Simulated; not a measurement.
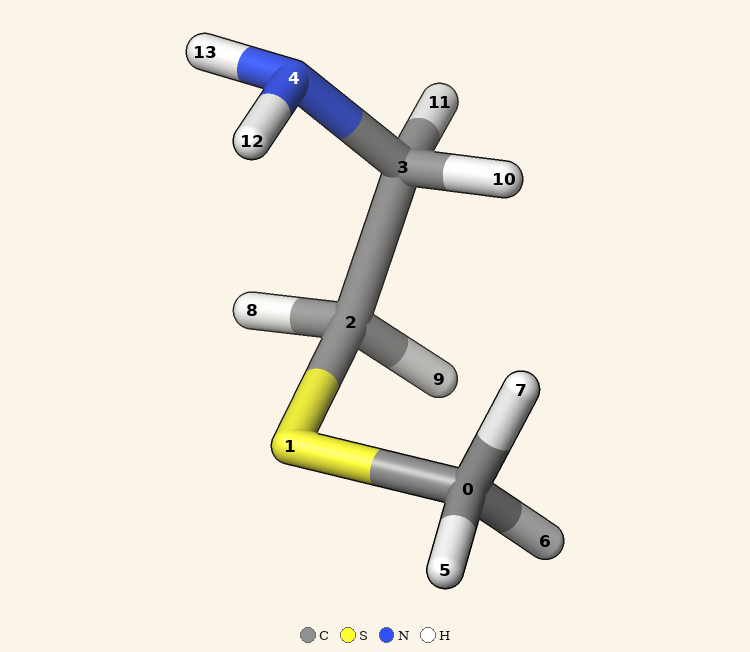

The structure as it stands in the input. Atoms are numbered from 0, in the order of the input.

Input:

```yaml
crystal:
  periodic: [false, false, false]
  atoms:
    - {symbol: C, position_ang: [-1.346538, 1.078402, 1.281423]}
    - {symbol: S, position_ang: [0.099985, 1.561266, 0.329633]}
    - {symbol: C, position_ang: [0.035792, 0.346969, -1.004193]}
    - {symbol: C, position_ang: [0.395670, -1.074047, -0.579515]}
    - {symbol: N, position_ang: [1.711795, -1.248074, -0.004243]}
    - {symbol: H, position_ang: [-1.441201, 1.797296, 2.095755]}
    - {symbol: H, position_ang: [-2.248606, 1.123988, 0.668057]}
    - {symbol: H, position_ang: [-1.242510, 0.081460, 1.711234]}
    - {symbol: H, position_ang: [0.753165, 0.710042, -1.746517]}
    - {symbol: H, position_ang: [-0.956450, 0.381209, -1.466453]}
    - {symbol: H, position_ang: [-0.346215, -1.436087, 0.139629]}
    - {symbol: H, position_ang: [0.307525, -1.727748, -1.454035]}
    - {symbol: H, position_ang: [1.837359, -0.580740, 0.750029]}
    - {symbol: H, position_ang: [2.427328, -1.043339, -0.692003]}
basis:
  gaussian: {orbitals: def2-SVP}
magnetization: {spin_polarized: true, initial_magnetization: 0}
hamiltonian: {xc: {name: PBE}}
md: {timestep: 0.5 fs, n_steps: 50, ensemble: nvt_nose_hoover, temperature: 1500, initial_velocities: maxwell_boltzmann, seed: 465}
```

Command:

```sh
dft run in.yaml --threads 4 --pin off --events-out ev --progress --plain --max-ram 10444MiB
```

Output (its end):

```
mean field -15563.85498331 eV, -571.9611210768 hartree, gradient 2.3e-5 eV, S^2 0.000000; 1 other end points of the search recorded, 0 dependent functions left out
the calculation of the forces begins
reference -15563.85501942 eV, -571.9611224037 hartree; 25, 25 occupied and 94, 94 virtual orbitals, 1373 factors
md step    50: t =    25.00 fs  T =   759.2 K  F+E_penalty+E_count = -15563.85498331 eV  E_kin = 1.177645 eV  conserved = -15562.70668107 eV  (34 SCF iters)
Total energy: -15563.85501942 eV, -571.9611224037 hartree
Atom 0 at    -1.479909     1.203915     1.185970 Å, force     0.505724    -0.137295     1.208864 eV/Å
Atom 1 at     0.190882     1.586467     0.401618 Å, force    -1.600835    -0.894927    -1.019943 eV/Å
Atom 2 at    -0.192771     0.279024    -0.965135 Å, force     2.092800     0.798692    -1.645913 eV/Å
Atom 3 at     0.499580    -1.117772    -0.671537 Å, force    -1.929759    -2.320351     0.762194 eV/Å
Atom 4 at     1.787829    -1.267314    -0.043678 Å, force     0.598530     0.323229     1.241161 eV/Å
Atom 5 at    -1.910267     2.033374     1.859239 Å, force     0.579504    -0.779273    -0.950126 eV/Å
Atom 6 at    -2.183154     0.855879     0.383471 Å, force     0.109303     0.576179     0.545025 eV/Å
Atom 7 at    -1.230730     0.312518     1.831563 Å, force    -0.622507     0.481732    -0.149356 eV/Å
Atom 8 at     0.213298     0.714010    -2.021403 Å, force    -0.802159    -0.693462     2.116055 eV/Å
Atom 9 at    -1.316082     0.198785    -1.017314 Å, force     0.787266    -0.038446    -0.230028 eV/Å
Atom 10 at    -0.311493    -1.679029     0.041517 Å, force     1.704510     0.872597    -1.346269 eV/Å
Atom 11 at     0.586638    -1.837789    -1.601647 Å, force    -0.759763     1.492489     0.784170 eV/Å
Atom 12 at     1.828966    -1.305817     1.025036 Å, force    -0.159195     0.634780    -1.874596 eV/Å
Atom 13 at     2.540177    -0.684960    -0.467817 Å, force    -0.503420    -0.315942     0.558761 eV/Å
Dipole moment:    -0.172000    -0.076531     0.064868 e Å
```

Self-consistency was reached.

Timing: the run behind this (14 atoms in its input) took 86 s (wall time) on 4 threads of Arm Neoverse V2. The host was shared, and the program was a development build.
